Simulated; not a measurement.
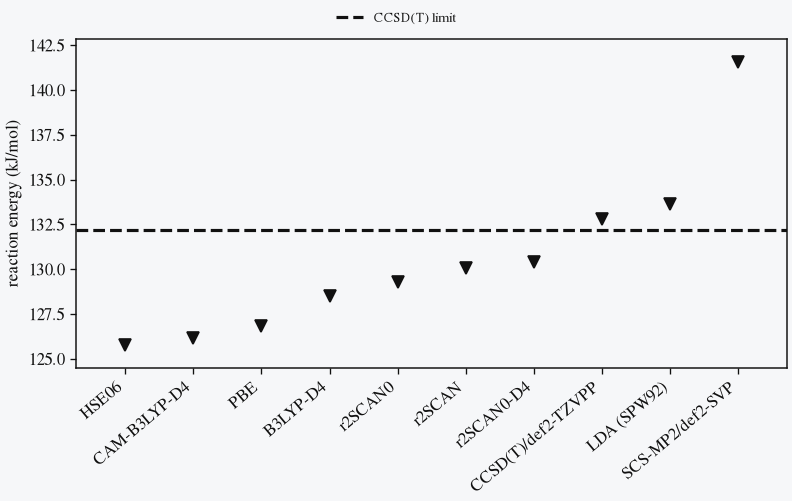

Electronic reaction energy of CH₇BSSi (CSB[SiH3]) + BH₂F (BF) → B₂SiH₅F (FBB[SiH3]) + CH₄S (CS) (SMILES in brackets) at several levels (functionals in def2-TZVPP unless a basis is named), isolated molecules at PBE0-D4 triple-zeta geometries, minima by their frequencies, no zero-point or thermal terms. The line is frozen-core CCSD(T) at the basis limit (MP2 extrapolated from triple and quadruple zeta, plus CCSD(T) less MP2 in a smaller set). No dispersion term is added to HSE06, PBE, r2SCAN0 and r2SCAN. The distance of CCSD(T)/def2-TZVPP and SCS-MP2/def2-SVP to the limit includes basis error.

What do zero-point energy and temperature add?

Answer. Zero-point change −4.0 kJ/mol; at 298.15 K and 1 bar the CCSD(T) limit plus thermal terms gives an enthalpy of reaction of 128.3 and a free energy of 123.5 kJ/mol (harmonic PBE0-D4 modes, ideal gas).

Give the values.

Answer.
```csv
level,kJ/mol,less CCSD(T) limit
HSE06,125.8,−6.4
CAM-B3LYP-D4,126.1,−6.0
PBE,126.8,−5.4
B3LYP-D4,128.5,−3.7
r2SCAN0,129.3,−2.9
r2SCAN,130.0,−2.1
r2SCAN0-D4,130.4,−1.8
CCSD(T)/def2-TZVPP,132.8,0.6
LDA (SPW92),133.7,1.5
SCS-MP2/def2-SVP,141.6,9.4
CCSD(T) limit,132.2,0.0
```

Note: one conformer of each flexible molecule.
